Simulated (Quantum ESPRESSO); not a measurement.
# Bands of BO along high-symmetry lines

A single layer of BO with a hexagonal cell, 2.9 Å from its lowest to its highest nuclei, with a = 2.440 Å in the plane. The plot shows bands computed with PBE in Quantum ESPRESSO (a plane-wave cutoff of 980 eV). Dots are the computed points. Zero is the top of the valence band.

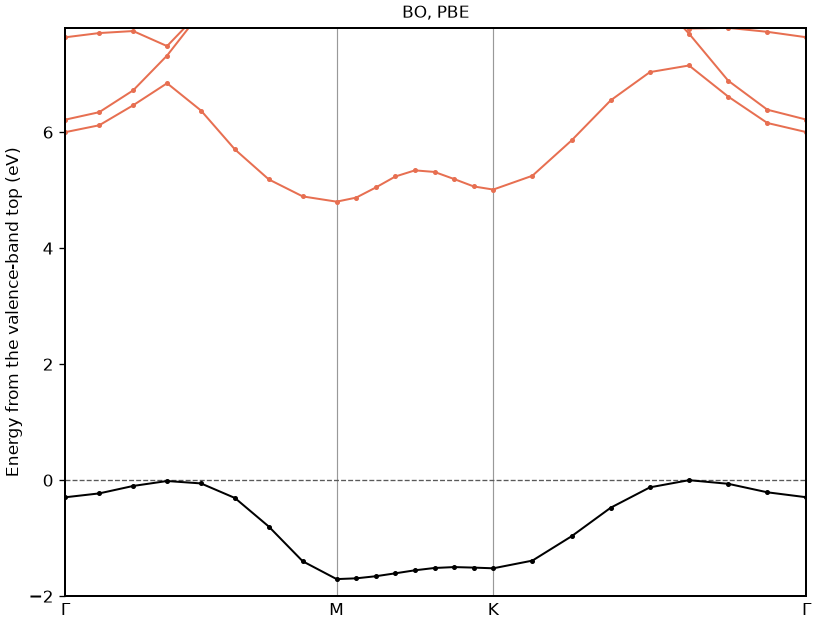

## Questions

1. Where on the path does the valence band peak?
2. Where does the lowest empty state lie?
3. Is the gap on this path direct, and how large is it?

## Answers

1. Between Γ and K (about 38 % of the way from Γ). Another maximum, between Γ and M (about 37 % of the way from Γ), lies only 14 meV lower.
2. At M.
3. Indirect, 4.80 eV; the smallest vertical gap is 5.99 eV.

Gaps from PBE tend to fall short of measured ones, often by a third or more.

Measured cost of this study's runs, whether or not they are used above (Quantum ESPRESSO's pw.x, PBE, BO, 4 atoms, cutoff 72 Ry), all on 4 MPI ranks of Intel Xeon 6975P-C (Granite Rapids), shared host:

| run | k-mesh | wall time |
| --- | --- | --- |
| SCF | 15×15×1 | 10 s |
| bands at fixed density | – | 4.3 s |

Each time is that of one step. Some steps read the files of earlier runs, which need not all be listed here.

[This study's Quantum ESPRESSO runs used version 7.5.]
